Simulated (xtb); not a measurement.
Geometry relaxation of B$_{2}$SiH$_{3}$OF (part 1 of 4)

System: B$_{2}$SiH$_{3}$OF, SMILES BB1O[SiH]1F.
Method: GFN0-xTB (xtb 6.7.1).

The geometry comes from this level: GFN2-xTB.

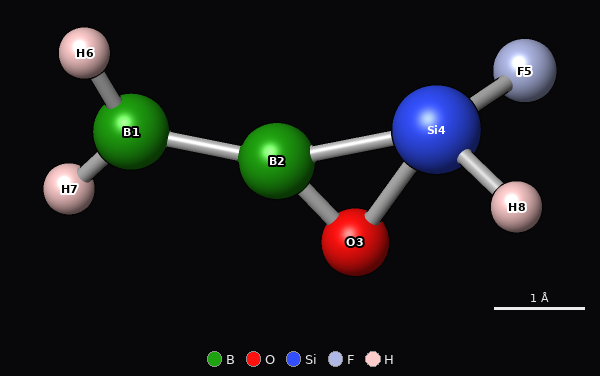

*The starting structure (ball-and-stick view, seen at a tilt; atoms are numbered from 1 in the order of the input).*

Bond lengths as drawn: B–B 1.66 Å, B–H 1.17 Å, B–O 1.31 Å, B–Si 1.90 Å, F–Si 1.62 Å, H–Si 1.45 Å and O–Si 1.82 Å.

Input (input.xyz)
```
8

B      1.192830     0.933210     1.130840
B      0.062630     0.259190     0.115580
O     -0.719980     0.623340    -0.872740
Si    -0.963630    -1.156790    -0.615260
F     -0.397340    -1.795250    -1.997330
H      1.663090     0.335840     2.020640
H      1.560590     2.036390     1.001970
H     -2.398190    -1.235930    -0.783680
```

Run as:
```bash
xtb input.xyz --ohess --gfn 0 | tee run.log
```

Log
```
* xtb version 6.7.1
   ID    Z sym.   atoms
    1    5 B      1, 2
    2    8 O      3
    3   14 Si     4
    4    9 F      5
    5    1 H      6-8

           -------------------------------------------------
          |                Calculation Setup                |
           -------------------------------------------------

          program call               : xtb input.xyz --ohess --gfn 0
          coordinate file            : input.xyz
          omp threads                :                     1

           -------------------------------------------------
          |                 G F N 0 - x T B                 |
           -------------------------------------------------

      * Hamiltonian:
        H0-scaling (s, p, d)           2.000000    2.486800    2.270000
        zeta-weighting                 1.000000
      * Dispersion:
        s8                             2.850000
        a1                             0.800000
        a2                             4.600000
        s9                             0.000000
      * Repulsion:
        kExp                           1.500000
        rExp                           1.000000
      * Coulomb:
        alpha                          0.000000
        third order                    atomic
        anisotropic                    false
      * Polar bond correction:
        rad-shift                      0.053700
        strength                      -0.012900
        en-exp                         3.484700
        en-scale                       0.509700

          ...................................................
          :                      SETUP                      :
          :.................................................:
          :  # basis functions                  32          :
          :  # atomic orbitals                  31          :
          :  # shells                           17          :
          :  # electrons                        26          :
          :  electronic temp.          300.0000000     K    :
          :  accuracy                    1.0000000          :
          :  -> integral cutoff          0.2500000E+02      :
          :  -> integral neglect         0.1000000E-07      :
          ...................................................
  Checking positiv definite overlap ...  done.

         #    Occupation            Energy/Eh            Energy/eV
      -------------------------------------------------------------
         1        2.0000           -0.8210714             -22.3425
       ...           ...                  ...                  ...
         7        2.0000           -0.4670301             -12.7085
         8        2.0000           -0.4582040             -12.4684
         9        2.0000           -0.4490199             -12.2185
        10        2.0000           -0.4438295             -12.0772
        11        2.0000           -0.4419592             -12.0263
        12        2.0000           -0.4083252             -11.1111
        13        2.0000           -0.3549634              -9.6590 (HOMO)
        14                         -0.2938994              -7.9974 (LUMO)
        15                         -0.2577858              -7.0147
        16                         -0.2290922              -6.2339
        17                         -0.1737009              -4.7266
        18                         -0.1428903              -3.8882
       ...                                ...                  ...
        31                          0.9706420              26.4125
      -------------------------------------------------------------
                  HL-Gap            0.0610640 Eh            1.6616 eV
             Fermi-level            0.0000000 Eh            0.0000 eV

 EHT (total)                   0 d,  0 h,  0 min,  0.001 sec
 EHT setup                      ...        0 min,  0.000 sec (  4.092%)
 Coordination number            ...        0 min,  0.000 sec (  2.023%)
 EEQ model density              ...        0 min,  0.000 sec (  1.691%)
 D4 Dispersion                  ...        0 min,  0.000 sec (  7.380%)
 Integral evaluation            ...        0 min,  0.000 sec ( 26.513%)
 Cholesky factorization         ...        0 min,  0.000 sec (  1.858%)
 Zeroth order Hamiltonian       ...        0 min,  0.000 sec ( 14.430%)
 Gradient calculation           ...        0 min,  0.001 sec ( 38.721%)

         :::::::::::::::::::::::::::::::::::::::::::::::::::::
         ::                     SUMMARY                     ::
         :::::::::::::::::::::::::::::::::::::::::::::::::::::
         :: total energy             -13.145342582858 Eh    ::
         :: gradient norm              0.060821793267 Eh/a0 ::
         :: HOMO-LUMO gap              1.661635062643 eV    ::
         ::.................................................::
         :: H0 energy                -13.160789169081 Eh    ::
         :: repulsion energy           0.118257223282 Eh    ::
         :: electrostat energy        -0.094375708495 Eh    ::
         :: -> Gsolv                   0.000000000000 Eh    ::
         ::    -> Gsasa                0.000000000000 Eh    ::
         ::    -> Gshift               0.000000000000 Eh    ::
         :: dispersion energy         -0.001666840541 Eh    ::
         :: short-range corr.         -0.006768088024 Eh    ::
         :: add. restraining           0.000000000000 Eh    ::
         :: total charge              -0.000000000000 e     ::
         :::::::::::::::::::::::::::::::::::::::::::::::::::::

      -----------------------------------------------------------
     |                   =====================                   |
     |                        A N C O P T                        |
     |                   =====================                   |
     |               Approximate Normal Coordinate               |
     |                Rational Function Optimizer                |
      -----------------------------------------------------------
      -----------------------------------------------------------
     |                   =====================                   |
     |                        A N C O P T                        |
     |                   =====================                   |
     |               Approximate Normal Coordinate               |
     |                Rational Function Optimizer                |
      -----------------------------------------------------------

          ...................................................
          :                      SETUP                      :
          :.................................................:
          :   optimization level            normal          :
          :   max. optcycles                   200          :
          :   ANC micro-cycles                  20          :
          :   degrees of freedom                18          :
          :.................................................:
          :   RF solver                   davidson          :
          :   write xtbopt.log                true          :
          :   linear?                        false          :
          :   energy convergence         0.5000000E-05 Eh   :
          :   grad. convergence          0.1000000E-02 Eh/α :
          :   maxmium RF displ.          1.0000000          :
          :   Hlow (freq-cutoff)         0.1000000E-01      :
          :   Hmax (freq-cutoff)         5.0000000          :
          :   S6 in model hess.         20.0000000          :
          ...................................................

generating ANC from exact Hessian ...
Using Lindh-Hessian (1995)
 Shifting diagonal of input Hessian by    9.6341235420534591E-003
 Lowest  eigenvalues of input Hessian
    0.000000    0.000000    0.000000    0.000000    0.000000    0.000000
    0.010000    0.012960    0.019788    0.023169    0.046186    0.047084
    0.073681    0.077313    0.095792    0.111816    0.181806    0.426910
 Highest eigenvalues
    0.640977    0.821004    0.870777    0.932071    1.541121    1.716702

........................................................................
.............................. CYCLE    1 ..............................
........................................................................
     Diagonalization            ...        0 min,  0.000 sec
 * total energy  :   -13.1453426 Eh     change        0.0000000E+00 Eh
   gradient norm :     0.0608218 Eh/α   predicted     0.0000000E+00 (   0.00%)
   displ. norm   :     0.1275964 α      lambda       -0.4327237E-02
   maximum displ.:     0.0522951 α      in ANC's #5, #7, #14, ...

........................................................................
.............................. CYCLE    2 ..............................
........................................................................
     Diagonalization            ...        0 min,  0.000 sec
 * total energy  :   -13.1487023 Eh     change       -0.3359743E-02 Eh
   gradient norm :     0.0363785 Eh/α   predicted    -0.2198844E-02 ( -34.55%)
   displ. norm   :     0.1713889 α      lambda       -0.4033237E-02
   maximum displ.:     0.0996665 α      in ANC's #2, #14, #1, ...

........................................................................
.............................. CYCLE    3 ..............................
........................................................................
     Diagonalization            ...        0 min,  0.000 sec
 * total energy  :   -13.1509190 Eh     change       -0.2216644E-02 Eh
   gradient norm :     0.0272931 Eh/α   predicted    -0.2075854E-02 (  -6.35%)
   displ. norm   :     0.1580249 α      lambda       -0.1376660E-02
   maximum displ.:     0.0987280 α      in ANC's #4, #3, #1, ...

........................................................................
.............................. CYCLE    4 ..............................
........................................................................
     Diagonalization            ...        0 min,  0.000 sec
 * total energy  :   -13.1517083 Eh     change       -0.7893533E-03 Eh
   gradient norm :     0.0284888 Eh/α   predicted    -0.7055195E-03 ( -10.62%)
   displ. norm   :     0.2931385 α      lambda       -0.2344822E-02
   maximum displ.:     0.2170531 α      in ANC's #2, #1, #5, ...

........................................................................
.............................. CYCLE    5 ..............................
........................................................................
     Diagonalization            ...        0 min,  0.000 sec
 * total energy  :   -13.1528619 Eh     change       -0.1153576E-02 Eh
   gradient norm :     0.0214157 Eh/α   predicted    -0.1273152E-02 (  10.37%)
   displ. norm   :     0.1018674 α      lambda       -0.7629208E-03
   maximum displ.:     0.0763809 α      in ANC's #1, #2, #5, ...

........................................................................
.............................. CYCLE    6 ..............................
........................................................................
     Diagonalization            ...        0 min,  0.000 sec
 * total energy  :   -13.1534321 Eh     change       -0.5701717E-03 Eh
   gradient norm :     0.0101928 Eh/α   predicted    -0.3854182E-03 ( -32.40%)
   displ. norm   :     0.3376867 α      lambda       -0.1062281E-02
   maximum displ.:     0.2662258 α      in ANC's #1, #2, #5, ...

........................................................................
.............................. CYCLE    7 ..............................
........................................................................
     Diagonalization            ...        0 min,  0.000 sec
 * total energy  :   -13.1542961 Eh     change       -0.8640189E-03 Eh
   gradient norm :     0.0132351 Eh/α   predicted    -0.5917069E-03 ( -31.52%)
   displ. norm   :     0.5069754 α      lambda       -0.1410514E-02
   maximum displ.:     0.3894583 α      in ANC's #1, #2, #11, ...

........................................................................
.............................. CYCLE    8 ..............................
........................................................................
     Diagonalization            ...        0 min,  0.000 sec
 * total energy  :   -13.1552685 Eh     change       -0.9724336E-03 Eh
   gradient norm :     0.0254404 Eh/α   predicted    -0.8865289E-03 (  -8.83%)
   displ. norm   :     0.2938318 α      lambda       -0.1435259E-02
   maximum displ.:     0.2001927 α      in ANC's #1, #11, #2, ...

........................................................................
.............................. CYCLE    9 ..............................
........................................................................
     Diagonalization            ...        0 min,  0.000 sec
 * total energy  :   -13.1563613 Eh     change       -0.1092729E-02 Eh
   gradient norm :     0.0239276 Eh/α   predicted    -0.7795860E-03 ( -28.66%)
   displ. norm   :     0.4000158 α      lambda       -0.2020374E-02
   maximum displ.:     0.2706535 α      in ANC's #1, #2, #11, ...

........................................................................
.............................. CYCLE   10 ..............................
........................................................................
     Diagonalization            ...        0 min,  0.000 sec
 * total energy  :   -13.1579790 Eh     change       -0.1617725E-02 Eh
   gradient norm :     0.0181691 Eh/α   predicted    -0.1171830E-02 ( -27.56%)
   displ. norm   :     0.3752075 α      lambda       -0.2296817E-02
   maximum displ.:     0.2058964 α      in ANC's #1, #11, #3, ...

........................................................................
.............................. CYCLE   11 ..............................
........................................................................
     Diagonalization            ...        0 min,  0.000 sec
 * total energy  :   -13.1592418 Eh     change       -0.1262786E-02 Eh
   gradient norm :     0.0118570 Eh/α   predicted    -0.1310083E-02 (   3.75%)
   displ. norm   :     0.7549441 α      lambda       -0.2754336E-02
   maximum displ.:     0.5415413 α      in ANC's #1, #2, #11, ...

........................................................................
.............................. CYCLE   12 ..............................
........................................................................
     Diagonalization            ...        0 min,  0.000 sec
 * total energy  :   -13.1577976 Eh     change        0.1444205E-02 Eh
   gradient norm :     0.0301173 Eh/α   predicted    -0.2162095E-02 (-249.71%)
   displ. norm   :     0.3596096 α      lambda       -0.4855981E-02
   maximum displ.:     0.2876829 α      in ANC's #1, #2, #3, ...
```

Timing: the xtb run behind this (8 atoms in its input) took 0.11 s (wall time) on one thread of Intel Xeon 6975P-C (Granite Rapids). The host was shared with other jobs, which can slow a run.
